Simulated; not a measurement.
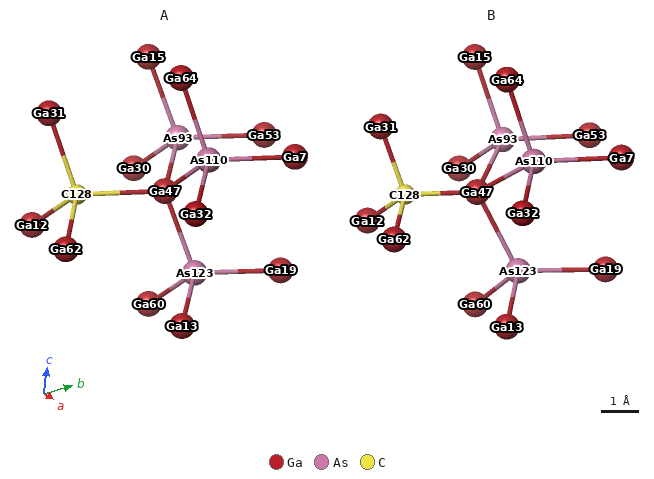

Two geometries of a defect cell of composition Ga₆₄As₆₃C (cell charge −1), drawn at one scale. One is the start of a relaxation, the other its converged end. Style: ball-and-stick. Shown: the atoms within 4.2 Å of the atom that moves most (axes of the cell of the calculation (origin shifted)), slightly off an axis.

All numbers below come from an electronic-structure code, DFT, PBEsol, PAW, plane waves. Set-up: plane-wave cutoff 420 eV; k-point mesh 1 × 1 × 1; mesh shifted by (0.25, 0.25, 0.25); no spin polarisation; atoms relaxed in a fixed cell; force threshold 0.03 eV/Å; at most 80 steps.

**Which of the two is the end point?**

Structure B is the relaxed one. The atoms of the start lie slightly off their symmetric places, so part of the fall in energy undoes that. The largest moves, 0.42 Å, are those of Ga12 and Ga47. Ga47 goes along [1 −3 1]. By element the largest moves are Ga 0.42 Å, As 0.13 Å, C 0.03 Å. The cell doesn't change. Among the contacts that change: Ga47–C128 2.489 → 2.041 Å, Ga62–C128 2.437 → 2.041 Å, Ga12–C128 2.437 → 2.048 Å, Ga31–C128 2.428 → 2.041 Å. Bond angles that change, for instance: As93–Ga47–As123 110.5° → 100.8°, Ga7–As110–Ga47 109.2° → 118.7°, As93–Ga47–As110 109.8° → 100.5°. Over 7 geometry steps the energy falls by 3.399 eV per cell of the calculation. The largest force component goes from 1.8 to 0.0021 eV/Å. Cost: 37 s on 1 × NVIDIA GB300 Max-Q with 8 threads of Arm Neoverse-V2, peak memory 3.2 GiB.

Limits of the set-up: the cell is charged, on a uniform background, and energies carry no finite-size correction.
